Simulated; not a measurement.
## Single-point calculation, with input and output: C$_{5}$H$_{12}$O

C$_{5}$H$_{12}$O (3-pentanol), multiplicity 3, computed with HF/STO-3G, UHF.

The geometry is that of the parent species in another charge or spin state. The geometry comes from this level: PBE0-D4/def2-TZVP.

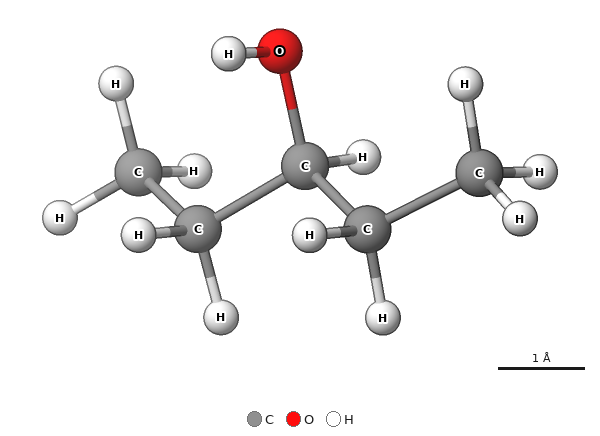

Figure 1. The input geometry (ball-and-stick view, seen at a tilt). Bond lengths as drawn: C–C 1.52 Å, C–H 1.09 to 1.10 Å, C–O 1.42 Å and H–O 0.96 Å.

**Input file**
```yaml
crystal:
  periodic: [false, false, false]
  atoms:
    - {symbol: C, position_ang: [-1.248890, 2.220420, 0.171770]}
    - {symbol: C, position_ang: [-0.896230, 0.831010, 0.670570]}
    - {symbol: C, position_ang: [0.052150, 0.081390, -0.252810]}
    - {symbol: O, position_ang: [1.267810, 0.792200, -0.433460]}
    - {symbol: C, position_ang: [0.307300, -1.342000, 0.219210]}
    - {symbol: C, position_ang: [1.169840, -2.147090, -0.735510]}
    - {symbol: H, position_ang: [-0.349600, 2.820400, 0.022470]}
    - {symbol: H, position_ang: [-1.772970, 2.169380, -0.786670]}
    - {symbol: H, position_ang: [-1.896770, 2.744200, 0.877920]}
    - {symbol: H, position_ang: [-0.433970, 0.892690, 1.665330]}
    - {symbol: H, position_ang: [-1.805630, 0.233590, 0.796870]}
    - {symbol: H, position_ang: [-0.388620, 0.045860, -1.257010]}
    - {symbol: H, position_ang: [1.700810, 0.853870, 0.423850]}
    - {symbol: H, position_ang: [-0.657490, -1.839360, 0.366490]}
    - {symbol: H, position_ang: [0.779800, -1.298490, 1.210110]}
    - {symbol: H, position_ang: [0.678420, -2.257830, -1.706140]}
    - {symbol: H, position_ang: [2.127200, -1.652050, -0.906990]}
    - {symbol: H, position_ang: [1.366830, -3.148200, -0.346000]}
basis:
  gaussian: {orbitals: STO-3G}
magnetization: {spin_polarized: true, initial_magnetization: 2}
hamiltonian: {xc: hf}
accuracy: high
output: {orbitals: {seedname: orbitals}}
```

Run on 1 thread of AMD EPYC (Zen 3), 32 GiB of memory available, shared host.

Command:
```bash
dft run run.yaml --threads 1 --pin off --max-ram 3480MiB --events-out events.jsonl --progress --plain --runs-dir runs
```

**Log**
```
Functional definition: HF
  name "HF"
  exchange = exact_x
  correlation = 0
960 factors; integrals over basis functions are off by at most 4.6e-9 eV
mean field evaluation 1: about -7273.0307 eV, gradient 1.7e1 eV
mean field evaluation 2: about -7273.5662 eV, gradient 1.7e1 eV
mean field evaluation 4: about -7278.1764 eV, gradient 5.2e0 eV
mean field evaluation 8: about -7279.0897 eV, gradient 1.6e-1 eV
mean field evaluation 16: about -7279.0870 eV, gradient 7.5e-8 eV
mean field evaluation 32: about -7275.2599 eV, gradient 1.1e1 eV
mean field -7279.08702083 eV, -267.5015140732 hartree, gradient 7.5e-8 eV, S^2 2.008802; 0 other end points of the search recorded, 0 dependent functions left out
reference -7279.08702083 eV, -267.5015140732 hartree; 26, 24 occupied and 16, 18 virtual orbitals, 960 factors
Total energy: -7279.08702083 eV, -267.5015140732 hartree
```

**Key numbers**

```tsv
quantity	value
outcome	converged
total energy	−267.501514 hartree
basis functions	42
⟨S²⟩	2.009
SCF solution under orbital rotations	stable
HOMO (either spin)	1.79 eV
LUMO (either spin)	6.77 eV
wall time	1.4 s
peak memory	0.13 GiB
```
